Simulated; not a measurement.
CH$_{3}$FSSn (SMILES [F][Sn]1=[SH][CH2]1)

Input file:

```
crystal:
  periodic: [false, false, false]
  atoms:
    - symbol: C
      position_ang: [-0.344787, 0.353125, -0.893640]
    - symbol: F
      position_ang: [2.137049, -0.664642, -2.124493]
    - symbol: S
      position_ang: [-1.003341, -0.346843, -2.472844]
    - symbol: Sn
      position_ang: [1.324157, 1.150792, -2.141816]
    - symbol: H
      position_ang: [-1.096125, 1.072288, -0.536227]
    - symbol: H
      position_ang: [-0.173471, -0.440574, -0.153577]
    - symbol: H
      position_ang: [-0.032659, -1.289408, -2.595500]
basis:
  gaussian:
    orbitals: def2-TZVPD
hamiltonian:
  xc: {name: PBE0}
output: {forces: true, orbitals: {seedname: orbitals}}
```

Launched as:

```sh
dft run input.yaml --threads 1 --pin off --max-ram 2610MiB --events-out events.jsonl --progress --plain --runs-dir runs
```

Geometry: r2SCAN-D4/def2-SVP; core potentials replace the inner electrons of Sn.

The calculation used isolated molecule in a Gaussian basis; Kohn-Sham density functional theory, functional PBE0.

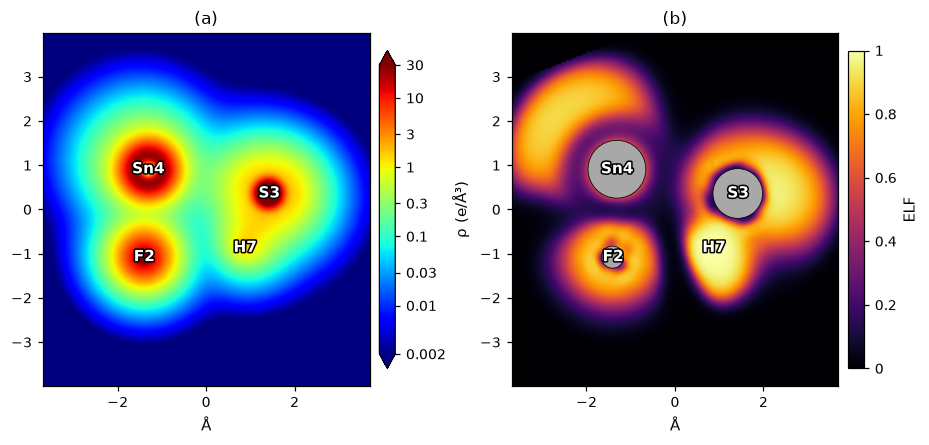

Figure 1. (a) electron density; (b) ELF on the plane of atoms F2, Sn4 and S3. Grey discs cover the atomic cores in the ELF map.

**What does the map show?**

Atoms in the plane: F, S, Sn and H.
Sn–F (1.99 Å): ρ is about 0.71 e/Å³ halfway; the ELF peaks at about 0.80 in the valence shell of F, 0.6 Å from its nucleus, and drops to about 0.15 between the two atoms.
Sn–S (2.79 Å): ρ is about 0.27 e/Å³ halfway; the ELF peaks at about 0.70 in the valence shell of S, 0.9 Å from its nucleus, and drops to about 0.15 between the two atoms.
S–H (1.36 Å): the density is about 1.5 e/Å³ at the midpoint; the ELF climbs to about 1 towards the hydrogen, as it does in any bond to H: an ordinary covalent bond to hydrogen.
The ELF also peaks beside F2 and S3, away from the bonds: lone-pair regions.

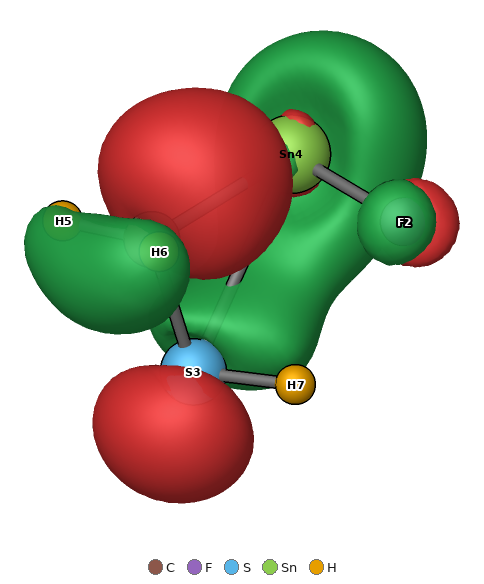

Figure 2. The HOMO at ±0.1 Å⁻³ᐟ² (green and red are the two phases), seen across its widest extent.

**What is the character of this orbital?**

By Hirshfeld shares it lies mainly on Sn4 (about 35 %), C1 (about 30 %) and S3 (about 20 %). Its energy is −6.64 eV.

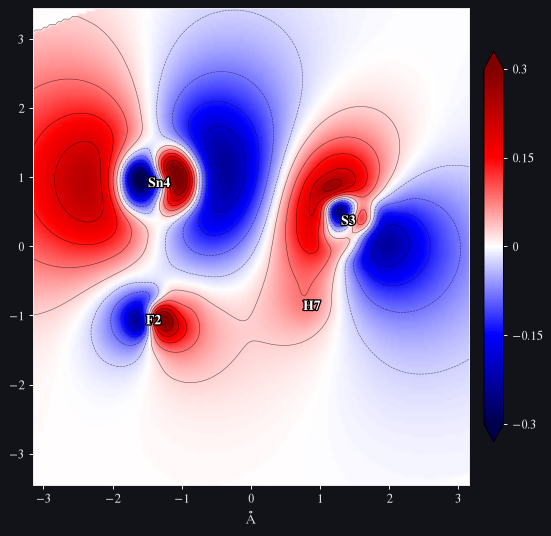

Figure 3. The LUMO on the plane of atoms F2, Sn4 and S3 (values in Å⁻³ᐟ²; the overall sign is arbitrary).

**Describe this orbital and give its energy.**

Its weight (Hirshfeld) is mainly on Sn4 (about 80 %) and S3 (about 15 %). Its energy is −1.89 eV.

Run time: the run behind this (7 atoms in its input) needed 14 s (wall time) on one thread of Intel Xeon Platinum 8259CL (Skylake/Cascade Lake). The host was shared, and the program was a development build.
